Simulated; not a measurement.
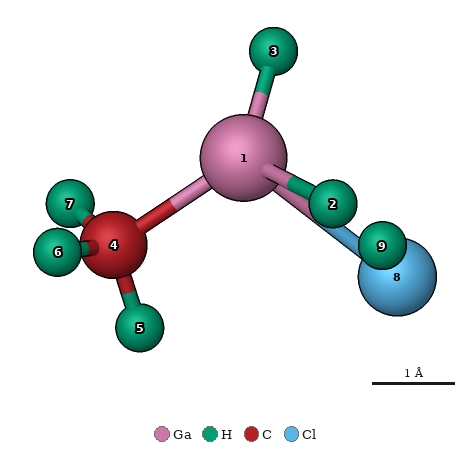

Figure 1. The structure as given in the input (ball-and-stick view, seen at a tilt; atoms are numbered from 1 in the order of the input). Sticks mark near contacts. Bond lengths as drawn: Cl–Ga 2.54 Å, C–Ga 1.98 Å, C–H 1.11 Å and Ga–H 1.57 to 1.92 Å.

**CH$_{6}$ClGa: geometry relaxation**

The run: geometry relaxation of CH$_{6}$ClGa. Method and program: RKS B3LYP-D4/def2-SVP.

The input holds or restrains some coordinates. It belongs to a series of runs on one base structure; here: pulled along the bonds that form and break, towards end B. Figures and captions count atoms from 1; the log counts them from 0 in places.

Input file
```yaml
crystal:
  periodic: [false, false, false]
  atoms:
    - { symbol: Ga, position_ang: [0.0, 0.0, 0.0] }
    - { symbol: H, position_ang: [0.0, 0.0, 1.92] }
    - { symbol: H, position_ang: [1.3596, 0.0, -0.785] }
    - { symbol: C, position_ang: [-1.7147, 0.0, -0.99] }
    - { symbol: H, position_ang: [-2.2748, -0.9305, -0.7608] }
    - { symbol: H, position_ang: [-2.3188, 0.8797, -0.6846] }
    - { symbol: H, position_ang: [-1.513, 0.0508, -2.0803] }
    - { symbol: Cl, position_ang: [0.1062, -2.4081, 0.8009] }
    - { symbol: H, position_ang: [0.0434, -0.9851, 1.9581] }
basis:
  gaussian: { orbitals: def2-SVP }
hamiltonian:
  xc: b3lyp
  dispersion: d4
relax:
  f_tol: 0.15
  max_steps: 25
  restrain:
    - { distance: [0, 7], at: 2.24, k: 30.0 }
    - { distance: [8, 1], at: 0.66, k: 30.0 }
    - { distance: [0, 1], at: 2.77, k: 30.0 }
    - { distance: [8, 7], at: 2.57, k: 30.0 }
```

Machine: 2 threads of Arm Neoverse V2, 24 GiB of memory available, shared host.

Command:
```bash
dft run input.yaml --threads 2 --pin off --max-ram 3072MiB --backend cpu --events-out ev --progress --plain --runs-dir out
```

Log
```
The last accepted step is kept in [file] (removed where the run ends without a failure and the disk answers)
Engine: dft, aarch64-unknown-linux-gnu
Functional definition: B3LYP
  parameter a0 = 0.2
  parameter ax = 0.72
  parameter ac = 0.81
  exchange = (1 - a0 - ax)*slater_x + ax*b88_x + a0*exact_x
  correlation = (1 - ac)*vwn_rpa_c + ac*lyp_c
1004 factors; integrals over basis functions are off by at most 4.0e-4 eV
mean field evaluation 1: about -66018.5582 eV, gradient 5.3e1 eV
mean field evaluation 2: about -66009.8312 eV, gradient 7.4e1 eV
mean field evaluation 4: about -66025.0216 eV, gradient 1.6e0 eV
mean field evaluation 8: about -66025.0361 eV, gradient 5.9e-2 eV
mean field -66025.03608790 eV, -2426.3753228536 hartree, gradient 3.1e-5 eV, S^2 0.000000; 0 other end points of the search recorded, 0 dependent functions left out
the calculation of the forces begins
reference -66025.03633509 eV, -2426.3753319375 hartree; 30, 30 occupied and 64, 64 virtual orbitals, 1004 factors
relax step   1: F+E_penalty+E_count = -66025.33519145 eV  Δ(F+E_penalty+E_count) = +0.000e0 eV  max|allowed force component| = 2.097e0 eV/Å  E_restraint = 21.88831538 eV  max|allowed force component, restraints' pulls added| = 2.792e1 eV/Å  Δτ_max = 0.0000 Å  (26 SCF iters, accepted)
  distance Ga 0 - Cl 7 = 2.5400 Å
  distance H 8 - H 1 = 0.9868 Å
  distance Ga 0 - H 1 = 1.9200 Å
  distance H 8 - Cl 7 = 1.8352 Å
these checks for a lower state are left out or cut short: starts, cluster_reference, orbital_swaps, neighbouring_geometries, increment
1004 factors; integrals over basis functions are off by at most 4.0e-4 eV
mean field evaluation 16: about -66024.8939 eV, gradient 1.3e1 eV
mean field -66025.59050193 eV, -2426.3956971934 hartree, gradient 1.3e-5 eV, S^2 0.000000; 0 other end points of the search recorded, 0 dependent functions left out
[... from here on the field's lines of each further geometry are left out, up to the last ...]
relax step   2: F+E_penalty+E_count = -66025.86307372 eV  Δ(F+E_penalty+E_count) = -5.279e-1 eV  max|allowed force component| = 2.988e0 eV/Å  E_restraint = 7.99202536 eV  max|allowed force component, restraints' pulls added| = 1.526e1 eV/Å  Δτ_max = 0.1949 Å  (33 SCF iters, accepted)
relax step   3: F+E_penalty+E_count = -66026.32625885 eV  Δ(F+E_penalty+E_count) = -4.632e-1 eV  max|allowed force component| = 3.192e0 eV/Å  E_restraint = 1.45400040 eV  max|allowed force component, restraints' pulls added| = 7.262e0 eV/Å  Δτ_max = 0.1948 Å  (28 SCF iters, accepted)
relax step   4: F+E_penalty+E_count = -66026.69437187 eV  Δ(F+E_penalty+E_count) = -3.681e-1 eV  max|allowed force component| = 3.306e0 eV/Å  E_restraint = 0.01754448 eV  max|allowed force component, restraints' pulls added| = 2.454e0 eV/Å  Δτ_max = 0.1945 Å  (28 SCF iters, accepted)
relax step   5: F+E_penalty+E_count = -66026.88941431 eV  Δ(F+E_penalty+E_count) = -1.950e-1 eV  max|allowed force component| = 1.733e0 eV/Å  E_restraint = 0.06697569 eV  max|allowed force component, restraints' pulls added| = 5.388e-1 eV/Å  Δτ_max = 0.1952 Å  (27 SCF iters, accepted)
relax step   6: F+E_penalty+E_count = -66026.94370924 eV  Δ(F+E_penalty+E_count) = -5.429e-2 eV  max|allowed force component| = 5.952e-1 eV/Å  E_restraint = 0.15329803 eV  max|allowed force component, restraints' pulls added| = 2.757e0 eV/Å  Δτ_max = 0.1903 Å  (28 SCF iters, rejected (line search))
relax step   7: F+E_penalty+E_count = -66026.92821042 eV  Δ(F+E_penalty+E_count) = -3.880e-2 eV  max|allowed force component| = 1.728e0 eV/Å  E_restraint = 0.06046863 eV  max|allowed force component, restraints' pulls added| = 2.296e-1 eV/Å  Δτ_max = 0.0951 Å  (24 SCF iters, accepted)
relax step   8: F+E_penalty+E_count = -66026.93324538 eV  Δ(F+E_penalty+E_count) = -5.035e-3 eV  max|allowed force component| = 1.741e0 eV/Å  E_restraint = 0.05860637 eV  max|allowed force component, restraints' pulls added| = 2.639e-1 eV/Å  Δτ_max = 0.0858 Å  (24 SCF iters, accepted)
the calculation of the forces begins
reference -66026.67050145 eV, -2426.4353864436 hartree; 30, 30 occupied and 64, 64 virtual orbitals, 1004 factors
relax step   9: F+E_penalty+E_count = -66026.93405666 eV  Δ(F+E_penalty+E_count) = -8.113e-4 eV  max|allowed force component| = 1.745e0 eV/Å  E_restraint = 0.05828294 eV  max|allowed force component, restraints' pulls added| = 1.180e-1 eV/Å  Δτ_max = 0.0789 Å  (25 SCF iters, accepted)
```

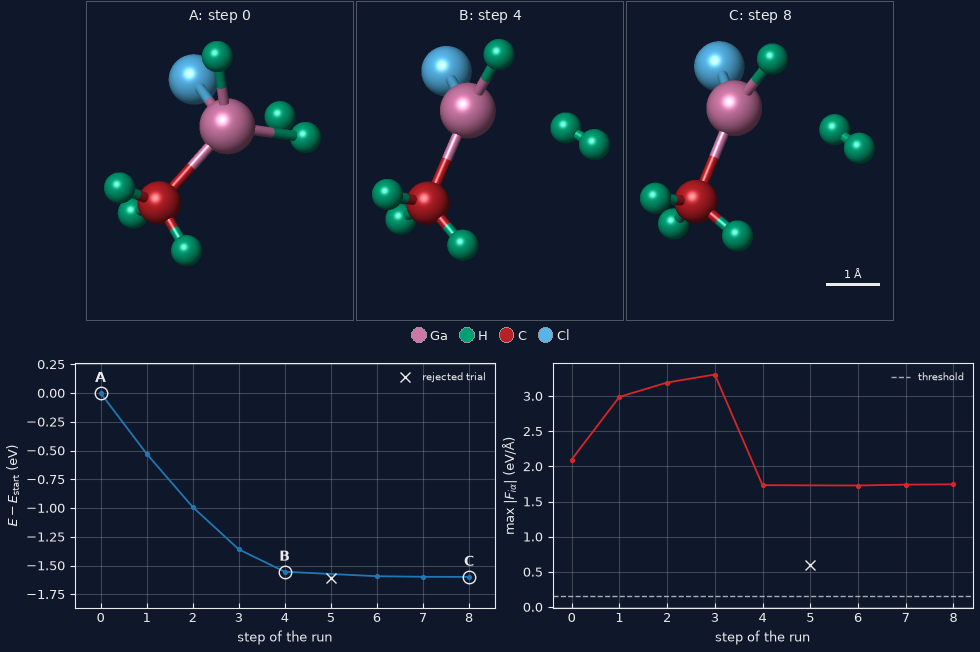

Figure 2. Frames of the restrained relaxation (ball-and-stick view, seen at a tilt) above the curves, on which the letters mark them (the first geometry is step 0 here and step 1 in the log).

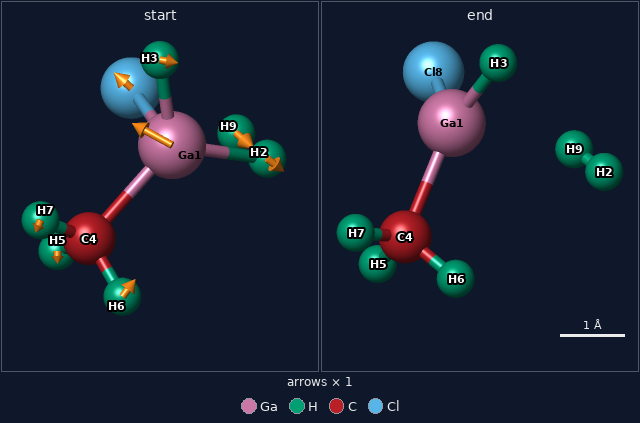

Figure 3. Before (left) and after (right) the restrained relaxation, at one scale (ball-and-stick view, seen at a tilt). The orange arrows give the displacements, at true length. Ga1 moves most after the best rigid fit: 0.74 Å. By element the largest moves are Ga 0.74 Å, H 0.44 Å, Cl 0.38 Å, C 0.08 Å. Distances before and after: Ga1–H2 1.920 → 2.770 Å, Ga1–Cl8 2.540 → 2.226 Å, H2–H9 0.987 → 0.720 Å, Ga1–C4 1.980 → 1.966 Å. New bonds form: H2–H9 (0.99 → 0.72 Å). Among the angles that change: H3–Ga1–Cl8 97.0° → 115.8°, C4–Ga1–Cl8 101.2° → 116.1°, H3–Ga1–C4 120.0° → 128.1°. Over 8 geometry steps the energy falls by 1.599 eV. The largest force component goes from 2.1 to 1.7 eV/Å. The line search rejected the trial step at point 5 (counted from 0) and went back. (Atoms are counted from 1 in the order of the input.)

```
  distance Ga 0 - Cl 7 = 2.2256 Å
  distance H 8 - H 1 = 0.7201 Å
  distance Ga 0 - H 1 = 2.7697 Å
  distance H 8 - Cl 7 = 2.5778 Å
1004 factors; integrals over basis functions are off by at most 4.0e-4 eV
mean field -66026.67025623 eV, -2426.4353774318 hartree, gradient 6.2e-5 eV, S^2 0.000000; 1 other end points of the search recorded, 0 dependent functions left out
the calculation of the forces begins
reference -66026.67050145 eV, -2426.4353864436 hartree; 30, 30 occupied and 64, 64 virtual orbitals, 1004 factors
Total energy: -66026.93430188 eV, -2426.4450809307 hartree
Atom 0 at     0.083494    -0.595393    -0.440996 Å, force    -0.065838    -0.330355     0.170567 eV/Å
Atom 1 at    -0.123623     0.103946     2.230970 Å, force    -0.215381     1.744643     0.400855 eV/Å
Atom 2 at     1.414454     0.206157    -0.586382 Å, force     0.103759    -0.051970     0.021502 eV/Å
Atom 3 at    -1.720873    -0.061622    -1.008922 Å, force    -0.022151    -0.117958     0.054979 eV/Å
Atom 4 at    -2.462666    -0.829355    -0.739476 Å, force     0.030389     0.064526    -0.026370 eV/Å
Atom 5 at    -1.992032     0.894399    -0.533300 Å, force    -0.010553     0.005928     0.001868 eV/Å
Atom 6 at    -1.733451     0.089852    -2.100094 Å, force    -0.017755    -0.000671    -0.014323 eV/Å
Atom 7 at     0.261959    -2.609074     0.489874 Å, force     0.021737     0.246026    -0.352081 eV/Å
Atom 8 at    -0.039361    -0.592111     2.066625 Å, force     0.175792    -1.560168    -0.256997 eV/Å
Dipole moment:    -0.186573     0.447174    -0.187384 e Å
```

Trajectory as extended XYZ (Å, eV, eV/Å), 9 frames, from step=1 to step=9
```
9
Properties=species:S:1:pos:R:3:forces:R:3 step=1 energy=-66025.33519
Ga    0.0000    0.0000    0.0000    0.0766  -2.0966  -0.5471
H     0.0000    0.0000    1.9200    0.0354  -0.4980   0.1620
H     1.3596    0.0000   -0.7850    0.2763   0.5935   0.5704
C    -1.7147    0.0000   -0.9900   -0.6041   0.5239   0.5616
H    -2.2748   -0.9305   -0.7608    0.2331   0.3169   0.0143
H    -2.3188    0.8797   -0.6846   -0.0824  -0.2914  -0.2945
H    -1.5130    0.0508   -2.0803    0.1502   0.0449   0.3493
Cl    0.1062   -2.4081    0.8009   -0.0542   0.3614   0.2027
H     0.0434   -0.9851    1.9581   -0.0309   1.0455  -1.0187
9
Properties=species:S:1:pos:R:3:forces:R:3 step=2 energy=-66025.86307
Ga    0.0055   -0.1078   -0.1463   -0.0613  -2.9882   0.0182
H     0.0017   -0.0340    2.1119   -0.0173   0.4510   0.2885
H     1.3743    0.0062   -0.7871    0.8872   0.7239   0.2377
C    -1.7283    0.0025   -0.9939   -0.7349   0.4622   0.3422
H    -2.2745   -0.9286   -0.7606    0.1051   0.1988  -0.0058
H    -2.3214    0.8796   -0.6863   -0.1057  -0.1054  -0.2143
H    -1.5130    0.0517   -2.0781   -0.0026   0.0615   0.1506
Cl    0.1072   -2.4421    0.6746   -0.0627   0.7962  -0.6306
H     0.0364   -0.8207    2.0442   -0.0078   0.3998  -0.1865
9
Properties=species:S:1:pos:R:3:forces:R:3 step=3 energy=-66026.32626
Ga    0.0089   -0.2550   -0.2740    0.1226  -2.3319   0.3100
H     0.0004   -0.0163    2.2581   -0.1448   3.1922   0.6443
H     1.3983    0.0228   -0.7853    0.8843   0.6518   0.0789
C    -1.7425    0.0069   -0.9940   -0.4618   0.1239  -0.0167
H    -2.2759   -0.9260   -0.7616   -0.1535   0.1131  -0.0830
H    -2.3242    0.8820   -0.6870   -0.0647   0.0974  -0.0450
H    -1.5163    0.0545   -2.0759   -0.2516   0.0571   0.0262
Cl    0.1077   -2.4569    0.5370   -0.0554   0.8065  -0.5257
H     0.0314   -0.7053    2.1611    0.1247  -2.7101  -0.3889
9
Properties=species:S:1:pos:R:3:forces:R:3 step=4 energy=-66026.69437
Ga    0.0274   -0.4227   -0.3708    0.7266  -0.5276  -0.0074
H    -0.0024    0.0351    2.3579   -0.1452   3.3060   0.6563
H     1.4731    0.0890   -0.7641   -0.2653   0.1070   0.2525
C    -1.7553   -0.0008   -0.9991   -0.0161  -0.1652  -0.1982
H    -2.3219   -0.9158   -0.7819   -0.2607   0.0837  -0.0772
H    -2.3031    0.8898   -0.6719    0.1183   0.0930   0.0946
H    -1.5669    0.0612   -2.0873   -0.3098   0.0598  -0.0235
Cl    0.1098   -2.4852    0.4542    0.0218   0.0972  -0.2014
H     0.0271   -0.6437    2.2412    0.1305  -3.0537  -0.4956
9
Properties=species:S:1:pos:R:3:forces:R:3 step=5 energy=-66026.88941
Ga    0.0662   -0.5311   -0.3846    0.1381  -0.2631   0.0173
H    -0.0478    0.0998    2.3275   -0.1228   1.7328   0.6062
H     1.4705    0.1397   -0.6358   -0.1556  -0.0584   0.1325
C    -1.7373   -0.0273   -0.9854   -0.0734  -0.2434  -0.3030
H    -2.3949   -0.8937   -0.7955   -0.0241   0.1985   0.0312
H    -2.1913    0.8932   -0.5776    0.2156  -0.1277   0.0257
H    -1.6465    0.0858   -2.0871   -0.1080   0.0735   0.2090
Cl    0.1692   -2.5920    0.4532    0.0291   0.2713  -0.2620
H    -0.0003   -0.5675    2.0636    0.1011  -1.5834  -0.4569
9
Properties=species:S:1:pos:R:3:forces:R:3 step=6 energy=-66026.94371 accepted=F
Ga    0.0715   -0.4973   -0.4352    0.0589  -0.5952   0.1968
H    -0.0339    0.0878    2.2623   -0.0251   0.2297   0.1317
H     1.4706    0.1825   -0.5974   -0.0544   0.0491   0.0448
C    -1.7416   -0.0426   -1.0270   -0.1801  -0.1072  -0.1360
H    -2.4372   -0.8554   -0.7453    0.1466   0.1929  -0.0135
H    -2.1095    0.9167   -0.6252    0.0702  -0.0602  -0.0406
H    -1.7207    0.0266   -2.1327   -0.0519   0.0601   0.1569
Cl    0.1874   -2.5413    0.4551    0.0415   0.2155  -0.3331
H     0.0014   -0.6702    2.2238   -0.0057   0.0153  -0.0070
9
Properties=species:S:1:pos:R:3:forces:R:3 step=7 energy=-66026.92821
Ga    0.0760   -0.5437   -0.4182    0.1080  -0.3569   0.1154
H    -0.0733    0.1032    2.2779   -0.1269   1.7282   0.5019
H     1.4644    0.1665   -0.5837   -0.0679  -0.0264   0.0515
C    -1.7305   -0.0492   -1.0031   -0.0241  -0.0472  -0.0611
H    -2.4210   -0.8660   -0.7449   -0.0226   0.0557  -0.0511
H    -2.0971    0.8921   -0.5640    0.0859  -0.0064   0.0194
H    -1.7032    0.0754   -2.1005   -0.0803  -0.0093   0.0646
Cl    0.1990   -2.5889    0.4518    0.0323   0.2223  -0.2849
H    -0.0264   -0.5826    2.0631    0.0957  -1.5601  -0.3558
9
Properties=species:S:1:pos:R:3:forces:R:3 step=8 energy=-66026.93324
Ga    0.0642   -0.5760   -0.4362    0.3060  -0.3783   0.1982
H    -0.0890    0.1159    2.2417   -0.1660   1.7407   0.4263
H     1.4572    0.1507   -0.5501   -0.1848  -0.0177  -0.0204
C    -1.7370   -0.0635   -1.0130   -0.0902   0.1004  -0.0806
H    -2.4792   -0.8390   -0.7782    0.0389  -0.0329   0.0360
H    -2.0390    0.8815   -0.5306    0.0262  -0.0278  -0.0044
H    -1.7375    0.1087   -2.1033    0.0085  -0.0053   0.0418
Cl    0.2789   -2.5915    0.4828   -0.0636   0.1808  -0.3174
H    -0.0306   -0.5800    2.0652    0.1248  -1.5599  -0.2795
9
Properties=species:S:1:pos:R:3:forces:R:3 step=9 energy=-66026.93406
Ga    0.0835   -0.5954   -0.4410   -0.0658  -0.3304   0.1706
H    -0.1236    0.1039    2.2310   -0.2154   1.7446   0.4009
H     1.4145    0.2062   -0.5864    0.1038  -0.0520   0.0215
C    -1.7209   -0.0616   -1.0089   -0.0222  -0.1180   0.0550
H    -2.4627   -0.8294   -0.7395    0.0304   0.0645  -0.0264
H    -1.9920    0.8944   -0.5333   -0.0106   0.0059   0.0019
H    -1.7335    0.0899   -2.1001   -0.0178  -0.0007  -0.0143
Cl    0.2620   -2.6091    0.4899    0.0217   0.2460  -0.3521
H    -0.0394   -0.5921    2.0666    0.1758  -1.5602  -0.2570
```

Key numbers

```json
{"quantity": "outcome", "value": "converged under the restraints of the input"}
{"quantity": "total energy", "value": "−66026.9343 eV"}
{"quantity": "mean-field energy", "value": "−66026.6705 eV"}
{"quantity": "largest force (length of the vector) at the end, held atoms and coordinates included", "value": "1.803 eV/Å"}
{"quantity": "wall time", "value": "19 s (CPU time 36 s)"}
{"quantity": "peak memory", "value": "0.2 GiB"}
```
